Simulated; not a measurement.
Al3Ga2Sb5: phonon calculation

The run: phonon calculation of Al3Ga2Sb5 (I-4m2, 10 atoms in the cell). Method and program: DFT PBE, scalar-relativistic, plane waves, PAW.

The structure was made by a generator, so it may or may not be a known phase.

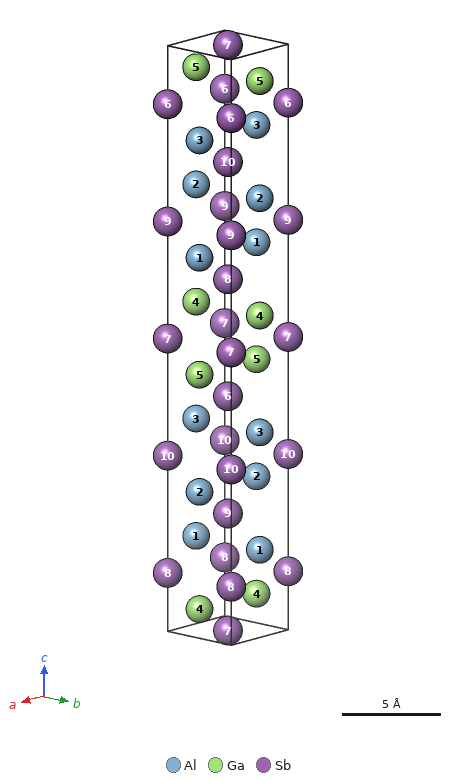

**Figure 1.** The structure (spheres-only view of the cell 2 times as large as that of the calculation, set on its symmetry axes, seen at an oblique angle; atoms are numbered from 1 in the order of the input). An atom can appear more than once, as a periodic image.

**Input file**
```yaml
crystal:
  lattice:
    - [-2.1995570586, 2.1995570586, 15.5483615269]
    - [2.1995570586, -2.1995570586, 15.5483615269]
    - [2.1995570586, 2.1995570586, -15.5483615269]
  atoms:
    - { symbol: Al, position: [0.149789629, 0.649789629, 0.5] }
    - { symbol: Al, position: [0.75, 0.25, 0.5] }
    - { symbol: Al, position: [0.350210371, 0.850210371, 0.5] }
    - { symbol: Ga, position: [0.5498052445, 0.0498052445, 0.5] }
    - { symbol: Ga, position: [0.9501947555, 0.4501947555, 0.5] }
    - { symbol: Sb, position: [0.9001843393, 0.9001843393, 0.0] }
    - { symbol: Sb, position: [0.5, 0.5, 0.0] }
    - { symbol: Sb, position: [0.0998156607, 0.0998156607, 0.0] }
    - { symbol: Sb, position: [0.6999048083, 0.6999048083, 0.0] }
    - { symbol: Sb, position: [0.3000951917, 0.3000951917, 0.0] }
basis:
  ecutwfc: 420
kpoints:
  mp_grid: { grid: [12, 12, 12] }
hamiltonian:
  xc: pbe
scf:
  occupations: { method: fixed }
output:
  eigenvalues: true
phonons:
  method: dfpt
  dielectric: true
  rigid_motions: translations
  eigenvectors: true
```

Hardware: 4 threads of Intel Xeon @ 2.80GHz (Skylake/Cascade Lake), 24 GiB of memory available, shared host.

Launched with:
```bash
dft run input.yaml --threads 4 --pin off --max-ram 8192MiB --backend cpu --events-out ev --progress --plain --runs-dir out
```

**Output**
```
Engine: dft, x86_64-unknown-linux-gnu
Pseudopotentials: kind: paw
Pseudopotential: Al, paw, valence charge 3, recommended cutoff 420 eV (normal), Al.paw
Pseudopotential: Ga, paw, valence charge 13, recommended cutoff 420 eV (normal), Ga.paw
Pseudopotential: Sb, paw, valence charge 15, recommended cutoff 420 eV (normal), Sb.paw
Functional definition: PBE
  parameter kappa = 0.804
  parameter beta = 0.06672455060314922
  exchange = pbe_x(kappa = kappa, mu = beta*pi^2/3)
  correlation = pbe_c(beta = beta)
Error: memory limit exceeded: the `dfpt response` phase of `zone-centre response` needs 29.38 GiB against the run's memory maximum of 8.00 GiB; largest carriers: field vectors 12.55 GiB, scf state 5.03 GiB, retained responses 4.26 GiB, fixed right-hand sides 4.18 GiB, response scratch 0.75 GiB; this run sums exchange and correlation at basis.xc_grid: 2, the cube of that many points for each of the dense grid. On files that bring a core charge, response scratch and ion tables hold fields on all of them; on others response scratch grows little with them; f_xc linearisation point stands on all of them where there is room: a lower basis.xc_grid, in every deck of a series, takes less, down to 1, the dense grid itself (not on a resume, whose deck is fixed; beside a core charge retained responses take more at 1), and moves the response's figures (dielectric, § Limitations, phonons.method, § Limitations, and basis.xc_grid in the input reference give some figures); where the plan of --dry-run lists this phase it prices a typed number (where the key is left out runs that use forces, runs that use the stress, dielectric runs by a finite field, finite-displacement phonons, runs of phonons.displacement_patterns under a GGA or a meta-GGA, phonons by method: dfpt, dielectric runs by the response, runs on support functions, runs on PAW files under a meta-GGA or a hybrid on one, runs at kind: all_electron or under a hybrid on a GGA, runs under a text's formulas of a gradient, and runs on PAW files that evaluate rPW86 or Becke's exchange or LYP's correlation can take a finer level, which can go by the root key accuracy; a number is taken as typed); with basis.ecutrho_ratio left out a phonons.method: dfpt run under a GGA can take a denser grid at level 1, and more memory; wavefunction blocks cannot be spilled: a `phonons` calculation is not among those that spill (`scf`, `evaluate`, and `md` and `relax` at a fixed cell)
with nothing else changed it takes a maximum of at least 29.39 GiB, with nothing to spare, and 32.32 GiB leaves up to a tenth: --max-ram 32.32GiB where that set the maximum, else more of the term that did, and with no share typed, where 32.32 GiB is over 0.88 of the host's memory or its container's limit, a share of 0.88 or more that holds the maximum too (--max-ram-frac F), where one does; The budget is ten elevenths of this run's memory maximum, which was set by `override`, `--max-ram`. Only more of that lifts it, as far as the next of its terms, where there is one: `probe`, the memory found free on the host or within its container's limit (plus what this process already holds); `hard-limit-fraction`, `--max-ram-frac`'s share of the host's memory or its container's limit, at most the whole. Or run on fewer --threads (every phase holds memory for each worker), or reduce the deck (k-points, bands, cutoff, basis.xc_grid; a resume cannot: its deck is fixed); --dry-run prints the memory plan (there is none under scf.eigensolver.kind: dense, nor of a phonons: deck that is refused for the q-mesh of its integrals; under relax.cell it leaves out what runs after the relaxation; the manual's page Python interface lists what else it leaves out, under The engine at run.memory_plan())
```

**Outcome**

- outcome: refused by the program
- space group (tolerance 0.01 Å): I-4m2 (119)

**Diagnosis**

The program refused the input: “memory limit exceeded: the `dfpt response` phase of `zone-centre response` needs 29.38 GiB against the run's memory maximum of 8.00 GiB; largest carriers: field vectors 12.55 GiB, scf state 5.03 GiB, retained responses 4.26 GiB, fixed right-hand sides 4.18 GiB, response scratch 0.75 GiB; this run sums exchange and correlation at basis.xc_grid: 2, the cube of that many points for each of the dense grid …”

The PBE phonon run behind this lasted 11 s of wall time on 4 threads of Intel Xeon at 2.8 GHz (Skylake/Cascade Lake). The machine was shared, so the time is rough. The program was a development build.
